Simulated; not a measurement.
# CH$_{7}$FOSi: molecular dynamics (part 1 of 4)

System: CH$_{7}$FOSi.
Method: RHF/def2-SVP.

It belongs to a series of runs on one base structure; here: dynamics from the highest image of the converged band. Figures and captions count atoms from 1; the log counts them from 0 in places.

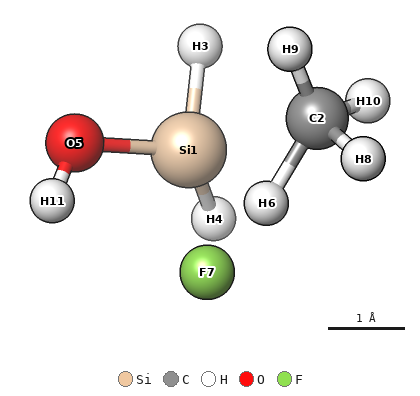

*The starting structure (ball-and-stick view, seen at a tilt; atoms are numbered from 1 in the order of the input).*

Input file:
```yaml
crystal:
  periodic: [false, false, false]
  atoms:
    - { symbol: Si, position_ang: [-0.477157, 0.705455, -0.332304] }
    - { symbol: C, position_ang: [0.31872, -1.271719, -0.148482] }
    - { symbol: H, position_ang: [-0.436169, 0.507293, -1.795655] }
    - { symbol: H, position_ang: [-1.897361, 0.764517, 0.025739] }
    - { symbol: O, position_ang: [0.523213, 1.989447, -0.171592] }
    - { symbol: H, position_ang: [0.123706, -0.499174, 0.889135] }
    - { symbol: F, position_ang: [-0.161494, 0.404118, 1.637012] }
    - { symbol: H, position_ang: [0.59184, -1.959921, 0.66104] }
    - { symbol: H, position_ang: [1.196091, -1.15473, -0.781038] }
    - { symbol: H, position_ang: [-0.490861, -1.75117, -0.697321] }
    - { symbol: H, position_ang: [0.709472, 2.265681, 0.713465] }
basis:
  gaussian: { orbitals: def2-SVP }
hamiltonian:
  xc: hf
md:
  timestep: 0.5
  n_steps: 200
  ensemble: nve
  temperature: 100.0
  initial_velocities: maxwell_boltzmann
  seed: 4791
```

Command:
```bash
dft run input.yaml --threads 2 --pin off --max-ram 3072MiB --backend cpu --events-out ev --progress --plain --runs-dir out
```

The program's output:
```
Engine: dft, aarch64-unknown-linux-gnu
Functional definition: HF
  exchange = exact_x
  correlation = 0
1003 factors; integrals over basis functions are off by at most 6.1e-4 eV
mean field evaluation 1: about -13735.1225 eV, gradient 4.0e1 eV
mean field evaluation 2: about -13735.1573 eV, gradient 4.1e1 eV
mean field evaluation 4: about -13738.4747 eV, gradient 3.1e0 eV
mean field evaluation 8: about -13738.5100 eV, gradient 1.3e-4 eV
mean field -13738.50996684 eV, -504.8809289848 hartree, gradient 1.7e-5 eV, S^2 0.000000; 0 other end points of the search recorded, 0 dependent functions left out
the calculation of the forces begins
reference -13738.50996684 eV, -504.8809289848 hartree; 22, 22 occupied and 73, 73 virtual orbitals, 1003 factors
md step     0: t =     0.00 fs  T =   100.0 K  F+E_penalty+E_count = -13738.50996684 eV  E_kin = 0.116334 eV  conserved = -13738.39363284 eV  (34 SCF iters)
these checks for a lower state are left out or cut short: starts, cluster_reference, orbital_swaps, neighbouring_geometries, increment
1003 factors; integrals over basis functions are off by at most 6.1e-4 eV
mean field evaluation 16: about -13738.5050 eV, gradient 3.2e-3 eV
mean field -13738.50502753 eV, -504.8807474685 hartree, gradient 3.7e-5 eV, S^2 0.000000; 0 other end points of the search recorded, 0 dependent functions left out
the calculation of the forces begins
reference -13738.50502753 eV, -504.8807474685 hartree; 22, 22 occupied and 73, 73 virtual orbitals, 1003 factors
md step     1: t =     0.50 fs  T =    95.9 K  F+E_penalty+E_count = -13738.50502753 eV  E_kin = 0.111511 eV  conserved = -13738.39351653 eV  (33 SCF iters)
[... from here on the SCF iterations and repeated set-up lines of each step are left out, up to the last step ...]
md step     2: t =     1.00 fs  T =    85.7 K  F+E_penalty+E_count = -13738.49289303 eV  E_kin = 0.099746 eV  conserved = -13738.39314706 eV  (33 SCF iters)
md step     3: t =     1.50 fs  T =    74.4 K  F+E_penalty+E_count = -13738.47932513 eV  E_kin = 0.086585 eV  conserved = -13738.39273979 eV  (35 SCF iters)
md step     4: t =     2.00 fs  T =    67.0 K  F+E_penalty+E_count = -13738.47056189 eV  E_kin = 0.077996 eV  conserved = -13738.39256625 eV  (26 SCF iters)
md step     5: t =     2.50 fs  T =    65.8 K  F+E_penalty+E_count = -13738.46926947 eV  E_kin = 0.076541 eV  conserved = -13738.39272864 eV  (35 SCF iters)
md step     6: t =     3.00 fs  T =    68.7 K  F+E_penalty+E_count = -13738.47301944 eV  E_kin = 0.079944 eV  conserved = -13738.39307546 eV  (33 SCF iters)
md step     7: t =     3.50 fs  T =    71.5 K  F+E_penalty+E_count = -13738.47650807 eV  E_kin = 0.083157 eV  conserved = -13738.39335103 eV  (33 SCF iters)
md step     8: t =     4.00 fs  T =    70.5 K  F+E_penalty+E_count = -13738.47539104 eV  E_kin = 0.081990 eV  conserved = -13738.39340077 eV  (34 SCF iters)
md step     9: t =     4.50 fs  T =    64.9 K  F+E_penalty+E_count = -13738.46872177 eV  E_kin = 0.075483 eV  conserved = -13738.39323829 eV  (34 SCF iters)
md step    10: t =     5.00 fs  T =    56.6 K  F+E_penalty+E_count = -13738.45886923 eV  E_kin = 0.065888 eV  conserved = -13738.39298126 eV  (34 SCF iters)
md step    11: t =     5.50 fs  T =    49.0 K  F+E_penalty+E_count = -13738.44975854 eV  E_kin = 0.056996 eV  conserved = -13738.39276242 eV  (34 SCF iters)
md step    12: t =     6.00 fs  T =    44.8 K  F+E_penalty+E_count = -13738.44478420 eV  E_kin = 0.052109 eV  conserved = -13738.39267548 eV  (26 SCF iters)
md step    13: t =     6.50 fs  T =    45.2 K  F+E_penalty+E_count = -13738.44530062 eV  E_kin = 0.052547 eV  conserved = -13738.39275317 eV  (26 SCF iters)
md step    14: t =     7.00 fs  T =    49.1 K  F+E_penalty+E_count = -13738.45009922 eV  E_kin = 0.057141 eV  conserved = -13738.39295854 eV  (34 SCF iters)
md step    15: t =     7.50 fs  T =    54.0 K  F+E_penalty+E_count = -13738.45602220 eV  E_kin = 0.062835 eV  conserved = -13738.39318724 eV  (34 SCF iters)
md step    16: t =     8.00 fs  T =    57.0 K  F+E_penalty+E_count = -13738.45963257 eV  E_kin = 0.066334 eV  conserved = -13738.39329871 eV  (33 SCF iters)
md step    17: t =     8.50 fs  T =    56.9 K  F+E_penalty+E_count = -13738.45937464 eV  E_kin = 0.066179 eV  conserved = -13738.39319574 eV  (34 SCF iters)
md step    18: t =     9.00 fs  T =    55.1 K  F+E_penalty+E_count = -13738.45697021 eV  E_kin = 0.064048 eV  conserved = -13738.39292184 eV  (34 SCF iters)
md step    19: t =     9.50 fs  T =    55.0 K  F+E_penalty+E_count = -13738.45665230 eV  E_kin = 0.063978 eV  conserved = -13738.39267387 eV  (34 SCF iters)
md step    20: t =    10.00 fs  T =    59.8 K  F+E_penalty+E_count = -13738.46218341 eV  E_kin = 0.069529 eV  conserved = -13738.39265466 eV  (34 SCF iters)
md step    21: t =    10.50 fs  T =    69.6 K  F+E_penalty+E_count = -13738.47387723 eV  E_kin = 0.080999 eV  conserved = -13738.39287831 eV  (34 SCF iters)
md step    22: t =    11.00 fs  T =    81.9 K  F+E_penalty+E_count = -13738.48839952 eV  E_kin = 0.095246 eV  conserved = -13738.39315339 eV  (33 SCF iters)
md step    23: t =    11.50 fs  T =    93.1 K  F+E_penalty+E_count = -13738.50157902 eV  E_kin = 0.108310 eV  conserved = -13738.39326875 eV  (33 SCF iters)
md step    24: t =    12.00 fs  T =   101.8 K  F+E_penalty+E_count = -13738.51158608 eV  E_kin = 0.118421 eV  conserved = -13738.39316478 eV  (34 SCF iters)
md step    25: t =    12.50 fs  T =   109.2 K  F+E_penalty+E_count = -13738.51993678 eV  E_kin = 0.126995 eV  conserved = -13738.39294133 eV  (34 SCF iters)
md step    26: t =    13.00 fs  T =   118.0 K  F+E_penalty+E_count = -13738.53008176 eV  E_kin = 0.137326 eV  conserved = -13738.39275529 eV  (34 SCF iters)
md step    27: t =    13.50 fs  T =   130.9 K  F+E_penalty+E_count = -13738.54502665 eV  E_kin = 0.152302 eV  conserved = -13738.39272484 eV  (33 SCF iters)
md step    28: t =    14.00 fs  T =   148.3 K  F+E_penalty+E_count = -13738.56546630 eV  E_kin = 0.172579 eV  conserved = -13738.39288723 eV  (33 SCF iters)
md step    29: t =    14.50 fs  T =   168.5 K  F+E_penalty+E_count = -13738.58916212 eV  E_kin = 0.195966 eV  conserved = -13738.39319571 eV  (34 SCF iters)
md step    30: t =    15.00 fs  T =   187.5 K  F+E_penalty+E_count = -13738.61166623 eV  E_kin = 0.218134 eV  conserved = -13738.39353174 eV  (34 SCF iters)
md step    31: t =    15.50 fs  T =   201.5 K  F+E_penalty+E_count = -13738.62819436 eV  E_kin = 0.234463 eV  conserved = -13738.39373087 eV  (34 SCF iters)
md step    32: t =    16.00 fs  T =   208.5 K  F+E_penalty+E_count = -13738.63617969 eV  E_kin = 0.242538 eV  conserved = -13738.39364174 eV  (34 SCF iters)
md step    33: t =    16.50 fs  T =   210.0 K  F+E_penalty+E_count = -13738.63752319 eV  E_kin = 0.244296 eV  conserved = -13738.39322691 eV  (35 SCF iters)
md step    34: t =    17.00 fs  T =   211.8 K  F+E_penalty+E_count = -13738.63900098 eV  E_kin = 0.246349 eV  conserved = -13738.39265198 eV  (34 SCF iters)
md step    35: t =    17.50 fs  T =   221.2 K  F+E_penalty+E_count = -13738.64960392 eV  E_kin = 0.257357 eV  conserved = -13738.39224688 eV  (34 SCF iters)
md step    36: t =    18.00 fs  T =   243.5 K  F+E_penalty+E_count = -13738.67554407 eV  E_kin = 0.283254 eV  conserved = -13738.39228991 eV  (35 SCF iters)
md step    37: t =    18.50 fs  T =   278.0 K  F+E_penalty+E_count = -13738.71615185 eV  E_kin = 0.323376 eV  conserved = -13738.39277626 eV  (34 SCF iters)
md step    38: t =    19.00 fs  T =   318.5 K  F+E_penalty+E_count = -13738.76397240 eV  E_kin = 0.370556 eV  conserved = -13738.39341626 eV  (35 SCF iters)
md step    39: t =    19.50 fs  T =   356.9 K  F+E_penalty+E_count = -13738.80909006 eV  E_kin = 0.415226 eV  conserved = -13738.39386371 eV  (35 SCF iters)
md step    40: t =    20.00 fs  T =   387.2 K  F+E_penalty+E_count = -13738.84439440 eV  E_kin = 0.450457 eV  conserved = -13738.39393736 eV  (35 SCF iters)
md step    41: t =    20.50 fs  T =   408.1 K  F+E_penalty+E_count = -13738.86847601 eV  E_kin = 0.474805 eV  conserved = -13738.39367065 eV  (35 SCF iters)
md step    42: t =    21.00 fs  T =   422.9 K  F+E_penalty+E_count = -13738.88525852 eV  E_kin = 0.492029 eV  conserved = -13738.39322956 eV  (35 SCF iters)
md step    43: t =    21.50 fs  T =   437.3 K  F+E_penalty+E_count = -13738.90149625 eV  E_kin = 0.508689 eV  conserved = -13738.39280705 eV  (35 SCF iters)
md step    44: t =    22.00 fs  T =   456.6 K  F+E_penalty+E_count = -13738.92375076 eV  E_kin = 0.531199 eV  conserved = -13738.39255138 eV  (34 SCF iters)
md step    45: t =    22.50 fs  T =   484.4 K  F+E_penalty+E_count = -13738.95603040 eV  E_kin = 0.563502 eV  conserved = -13738.39252880 eV  (34 SCF iters)
md step    46: t =    23.00 fs  T =   520.9 K  F+E_penalty+E_count = -13738.99873286 eV  E_kin = 0.606022 eV  conserved = -13738.39271120 eV  (33 SCF iters)
md step    47: t =    23.50 fs  T =   564.0 K  F+E_penalty+E_count = -13739.04909992 eV  E_kin = 0.656112 eV  conserved = -13738.39298764 eV  (33 SCF iters)
md step    48: t =    24.00 fs  T =   610.1 K  F+E_penalty+E_count = -13739.10296826 eV  E_kin = 0.709757 eV  conserved = -13738.39321091 eV  (33 SCF iters)
md step    49: t =    24.50 fs  T =   656.5 K  F+E_penalty+E_count = -13739.15704714 eV  E_kin = 0.763768 eV  conserved = -13738.39327931 eV  (34 SCF iters)
md step    50: t =    25.00 fs  T =   702.5 K  F+E_penalty+E_count = -13739.21044120 eV  E_kin = 0.817226 eV  conserved = -13738.39321569 eV  (33 SCF iters)
md step    51: t =    25.50 fs  T =   748.8 K  F+E_penalty+E_count = -13739.26428167 eV  E_kin = 0.871126 eV  conserved = -13738.39315575 eV  (34 SCF iters)
md step    52: t =    26.00 fs  T =   796.4 K  F+E_penalty+E_count = -13739.31973167 eV  E_kin = 0.926525 eV  conserved = -13738.39320617 eV  (34 SCF iters)
md step    53: t =    26.50 fs  T =   845.1 K  F+E_penalty+E_count = -13739.37644279 eV  E_kin = 0.983136 eV  conserved = -13738.39330723 eV  (34 SCF iters)
md step    54: t =    27.00 fs  T =   894.1 K  F+E_penalty+E_count = -13739.43337467 eV  E_kin = 1.040084 eV  conserved = -13738.39329032 eV  (34 SCF iters)
md step    55: t =    27.50 fs  T =   943.9 K  F+E_penalty+E_count = -13739.49113254 eV  E_kin = 1.098043 eV  conserved = -13738.39308950 eV  (34 SCF iters)
md step    56: t =    28.00 fs  T =   997.2 K  F+E_penalty+E_count = -13739.55286998 eV  E_kin = 1.160027 eV  conserved = -13738.39284297 eV  (33 SCF iters)
md step    57: t =    28.50 fs  T =  1056.9 K  F+E_penalty+E_count = -13739.62231947 eV  E_kin = 1.229560 eV  conserved = -13738.39275930 eV  (34 SCF iters)
md step    58: t =    29.00 fs  T =  1124.2 K  F+E_penalty+E_count = -13739.70078688 eV  E_kin = 1.307870 eV  conserved = -13738.39291689 eV  (33 SCF iters)
md step    59: t =    29.50 fs  T =  1197.2 K  F+E_penalty+E_count = -13739.78594431 eV  E_kin = 1.392726 eV  conserved = -13738.39321815 eV  (33 SCF iters)
md step    60: t =    30.00 fs  T =  1271.9 K  F+E_penalty+E_count = -13739.87317451 eV  E_kin = 1.479670 eV  conserved = -13738.39350492 eV  (34 SCF iters)
md step    61: t =    30.50 fs  T =  1344.6 K  F+E_penalty+E_count = -13739.95790640 eV  E_kin = 1.564226 eV  conserved = -13738.39368046 eV  (33 SCF iters)
md step    62: t =    31.00 fs  T =  1412.7 K  F+E_penalty+E_count = -13740.03717547 eV  E_kin = 1.643445 eV  conserved = -13738.39373039 eV  (33 SCF iters)
md step    63: t =    31.50 fs  T =  1475.4 K  F+E_penalty+E_count = -13740.11001758 eV  E_kin = 1.716351 eV  conserved = -13738.39366646 eV  (33 SCF iters)
md step    64: t =    32.00 fs  T =  1533.4 K  F+E_penalty+E_count = -13740.17740667 eV  E_kin = 1.783922 eV  conserved = -13738.39348491 eV  (33 SCF iters)
md step    65: t =    32.50 fs  T =  1589.5 K  F+E_penalty+E_count = -13740.24228211 eV  E_kin = 1.849084 eV  conserved = -13738.39319853 eV  (33 SCF iters)
md step    66: t =    33.00 fs  T =  1647.2 K  F+E_penalty+E_count = -13740.30918951 eV  E_kin = 1.916275 eV  conserved = -13738.39291458 eV  (33 SCF iters)
md step    67: t =    33.50 fs  T =  1710.3 K  F+E_penalty+E_count = -13740.38249836 eV  E_kin = 1.989658 eV  conserved = -13738.39283999 eV  (33 SCF iters)
md step    68: t =    34.00 fs  T =  1779.5 K  F+E_penalty+E_count = -13740.46328655 eV  E_kin = 2.070154 eV  conserved = -13738.39313218 eV  (32 SCF iters)
md step    69: t =    34.50 fs  T =  1851.0 K  F+E_penalty+E_count = -13740.54710459 eV  E_kin = 2.153385 eV  conserved = -13738.39371971 eV  (33 SCF iters)
md step    70: t =    35.00 fs  T =  1917.6 K  F+E_penalty+E_count = -13740.62513668 eV  E_kin = 2.230825 eV  conserved = -13738.39431128 eV  (32 SCF iters)
md step    71: t =    35.50 fs  T =  1971.9 K  F+E_penalty+E_count = -13740.68858770 eV  E_kin = 2.293989 eV  conserved = -13738.39459852 eV  (32 SCF iters)
md step    72: t =    36.00 fs  T =  2010.5 K  F+E_penalty+E_count = -13740.73335457 eV  E_kin = 2.338908 eV  conserved = -13738.39444671 eV  (33 SCF iters)
md step    73: t =    36.50 fs  T =  2035.7 K  F+E_penalty+E_count = -13740.76211183 eV  E_kin = 2.368170 eV  conserved = -13738.39394190 eV  (32 SCF iters)
md step    74: t =    37.00 fs  T =  2054.1 K  F+E_penalty+E_count = -13740.78296436 eV  E_kin = 2.389628 eV  conserved = -13738.39333652 eV  (33 SCF iters)
md step    75: t =    37.50 fs  T =  2073.8 K  F+E_penalty+E_count = -13740.80550974 eV  E_kin = 2.412573 eV  conserved = -13738.39293632 eV  (33 SCF iters)
md step    76: t =    38.00 fs  T =  2100.1 K  F+E_penalty+E_count = -13740.83610584 eV  E_kin = 2.443150 eV  conserved = -13738.39295558 eV  (33 SCF iters)
md step    77: t =    38.50 fs  T =  2132.8 K  F+E_penalty+E_count = -13740.87461183 eV  E_kin = 2.481219 eV  conserved = -13738.39339266 eV  (33 SCF iters)
md step    78: t =    39.00 fs  T =  2166.6 K  F+E_penalty+E_count = -13740.91445211 eV  E_kin = 2.520436 eV  conserved = -13738.39401602 eV  (32 SCF iters)
md step    79: t =    39.50 fs  T =  2193.4 K  F+E_penalty+E_count = -13740.94618235 eV  E_kin = 2.551700 eV  conserved = -13738.39448228 eV  (32 SCF iters)
md step    80: t =    40.00 fs  T =  2207.7 K  F+E_penalty+E_count = -13740.96277445 eV  E_kin = 2.568262 eV  conserved = -13738.39451293 eV  (32 SCF iters)
md step    81: t =    40.50 fs  T =  2209.0 K  F+E_penalty+E_count = -13740.96388904 eV  E_kin = 2.569841 eV  conserved = -13738.39404766 eV  (32 SCF iters)
md step    82: t =    41.00 fs  T =  2203.5 K  F+E_penalty+E_count = -13740.95675943 eV  E_kin = 2.563455 eV  conserved = -13738.39330447 eV  (33 SCF iters)
md step    83: t =    41.50 fs  T =  2200.7 K  F+E_penalty+E_count = -13740.95284018 eV  E_kin = 2.560169 eV  conserved = -13738.39267085 eV  (32 SCF iters)
md step    84: t =    42.00 fs  T =  2208.8 K  F+E_penalty+E_count = -13740.96196747 eV  E_kin = 2.569528 eV  conserved = -13738.39243935 eV  (33 SCF iters)
md step    85: t =    42.50 fs  T =  2230.9 K  F+E_penalty+E_count = -13740.98795202 eV  E_kin = 2.595351 eV  conserved = -13738.39260133 eV  (33 SCF iters)
md step    86: t =    43.00 fs  T =  2265.6 K  F+E_penalty+E_count = -13741.02859181 eV  E_kin = 2.635681 eV  conserved = -13738.39291044 eV  (33 SCF iters)
md step    87: t =    43.50 fs  T =  2309.0 K  F+E_penalty+E_count = -13741.07924683 eV  E_kin = 2.686120 eV  conserved = -13738.39312717 eV  (33 SCF iters)
md step    88: t =    44.00 fs  T =  2358.1 K  F+E_penalty+E_count = -13741.13647695 eV  E_kin = 2.743298 eV  conserved = -13738.39317931 eV  (33 SCF iters)
md step    89: t =    44.50 fs  T =  2412.2 K  F+E_penalty+E_count = -13741.19929234 eV  E_kin = 2.806153 eV  conserved = -13738.39313925 eV  (33 SCF iters)
md step    90: t =    45.00 fs  T =  2471.4 K  F+E_penalty+E_count = -13741.26819061 eV  E_kin = 2.875075 eV  conserved = -13738.39311557 eV  (33 SCF iters)
md step    91: t =    45.50 fs  T =  2536.1 K  F+E_penalty+E_count = -13741.34352847 eV  E_kin = 2.950357 eV  conserved = -13738.39317176 eV  (32 SCF iters)
md step    92: t =    46.00 fs  T =  2605.6 K  F+E_penalty+E_count = -13741.42449188 eV  E_kin = 3.031185 eV  conserved = -13738.39330677 eV  (32 SCF iters)
md step    93: t =    46.50 fs  T =  2678.1 K  F+E_penalty+E_count = -13741.50902819 eV  E_kin = 3.115548 eV  conserved = -13738.39348034 eV  (32 SCF iters)
md step    94: t =    47.00 fs  T =  2751.4 K  F+E_penalty+E_count = -13741.59441789 eV  E_kin = 3.200770 eV  conserved = -13738.39364745 eV  (32 SCF iters)
md step    95: t =    47.50 fs  T =  2823.1 K  F+E_penalty+E_count = -13741.67798490 eV  E_kin = 3.284210 eV  conserved = -13738.39377511 eV  (32 SCF iters)
md step    96: t =    48.00 fs  T =  2891.5 K  F+E_penalty+E_count = -13741.75766039 eV  E_kin = 3.363817 eV  conserved = -13738.39384364 eV  (32 SCF iters)
md step    97: t =    48.50 fs  T =  2955.7 K  F+E_penalty+E_count = -13741.83229546 eV  E_kin = 3.438432 eV  conserved = -13738.39386325 eV  (22 SCF iters)
md step    98: t =    49.00 fs  T =  3015.0 K  F+E_penalty+E_count = -13741.90142747 eV  E_kin = 3.507522 eV  conserved = -13738.39390594 eV  (33 SCF iters)
md step    99: t =    49.50 fs  T =  3068.8 K  F+E_penalty+E_count = -13741.96414827 eV  E_kin = 3.570081 eV  conserved = -13738.39406718 eV  (33 SCF iters)
md step   100: t =    50.00 fs  T =  3114.6 K  F+E_penalty+E_count = -13742.01771884 eV  E_kin = 3.623372 eV  conserved = -13738.39434716 eV  (32 SCF iters)
md step   101: t =    50.50 fs  T =  3148.7 K  F+E_penalty+E_count = -13742.05765211 eV  E_kin = 3.663060 eV  conserved = -13738.39459248 eV  (31 SCF iters)
md step   102: t =    51.00 fs  T =  3167.9 K  F+E_penalty+E_count = -13742.08001839 eV  E_kin = 3.685402 eV  conserved = -13738.39461595 eV  (31 SCF iters)
md step   103: t =    51.50 fs  T =  3171.8 K  F+E_penalty+E_count = -13742.08423782 eV  E_kin = 3.689872 eV  conserved = -13738.39436595 eV  (33 SCF iters)
md step   104: t =    52.00 fs  T =  3163.3 K  F+E_penalty+E_count = -13742.07391652 eV  E_kin = 3.679959 eV  conserved = -13738.39395710 eV  (32 SCF iters)
md step   105: t =    52.50 fs  T =  3147.5 K  F+E_penalty+E_count = -13742.05519474 eV  E_kin = 3.661627 eV  conserved = -13738.39356768 eV  (32 SCF iters)
md step   106: t =    53.00 fs  T =  3129.5 K  F+E_penalty+E_count = -13742.03402766 eV  E_kin = 3.640695 eV  conserved = -13738.39333267 eV  (33 SCF iters)
md step   107: t =    53.50 fs  T =  3112.3 K  F+E_penalty+E_count = -13742.01400501 eV  E_kin = 3.620696 eV  conserved = -13738.39330880 eV  (34 SCF iters)
```

Time and hardware: the run behind this (11 atoms in its input) needed 2.7 min of wall time on 2 threads of Arm Neoverse V1, with a peak memory of 0.17 GiB. The host was shared, and the program was a development build.
